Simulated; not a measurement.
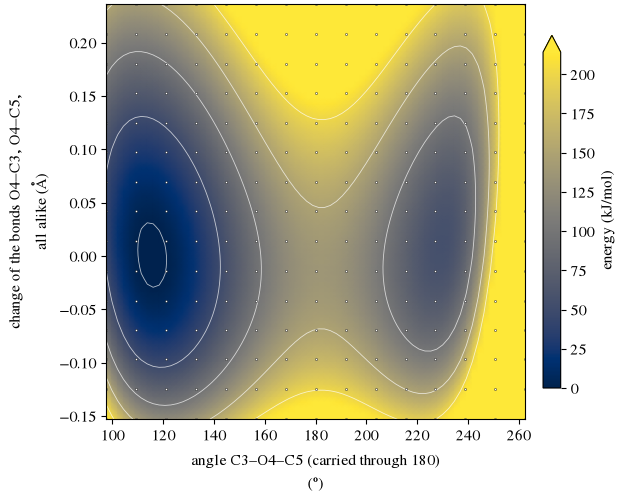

C3H9BO, SMILES BCCOC. Coordinates scanned: (1) angle C3–O4–C5 (carried through 180); (2) change of the bonds O4–C3, O4–C5, all alike. Nothing is relaxed (all other coordinates rigid). Grid: 15 × 15 points. Points are written as (first, second). Energies: kJ/mol, counted from the lowest grid point. This map comes from RHF/def2-SVP.

The picture shows a smooth colour map with a few white contour lines, dots at the grid points, one colour for all values above the top of the scale. Between grid points the surface is interpolated.

The lowest grid point is at (121.0°, −0.014 Å). There is a further well near (227.2°, 0.014 Å) (57 kJ/mol above the lowest at that grid point). The highest grid point, (262.6°, −0.153 Å), lies 1228 kJ/mol above the lowest. On the interpolated surface the easiest way out of the lowest well to the well at about (230°, 0.01 Å) passes a barrier of about 141 kJ/mol. Round the minimum the valley is somewhat tilted: raising the first coordinate shifts the best value of the second coordinate downwards (coupling k₁₂/√(k₁₁k₂₂) about 0.2).

The level of theory is changed to RKS PBE-D4/def2-SVP; with it change the reference geometry, relaxed at the new level; the new grid has 13 × 13 points, laid about the new relaxed structure.

> How does the landscape change?

The minimum (interpolated where it lies between grid points) moves from about (115°, 0.000 Å) to about (113°, 0.000 Å). The easiest pass out of the lowest well goes from about 141 to about 135 kJ/mol on the interpolated surfaces. The curvature at the minimum changes by less than a tenth (about 7.2) eV/rad² along the first coordinate and from about 85 to 68 eV/Å² along the second coordinate.

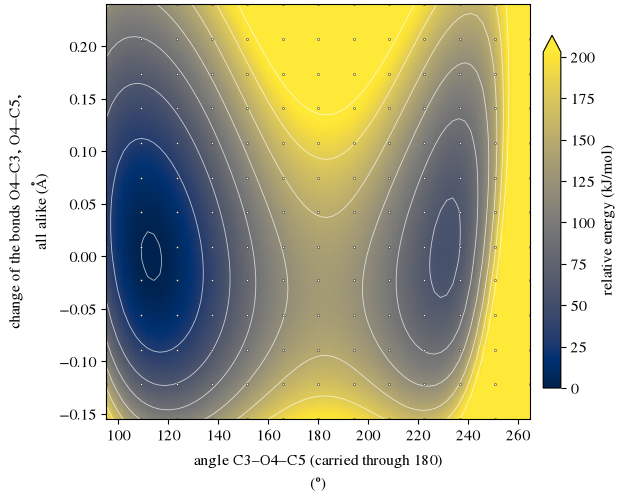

The map after the change, on a colour scale of its own. Drawn: a smooth colour map with a few white contour lines, dots at the grid points, one colour for all values above the top of the scale. Between grid points the surface is interpolated.

Run times: of two timed runs behind this (inputs of 14 atoms), the shorter took 15 min of wall time and the longer 16 min, on one thread of Arm Neoverse V1 or Intel Xeon Platinum 8259CL (Skylake/Cascade Lake). Launch command: `dft run input.yaml --threads 1 --pin off --max-ram 2560MiB --backend cpu --events-out ev --progress --plain --runs-dir out`. The hosts were shared, and the program was a development build.
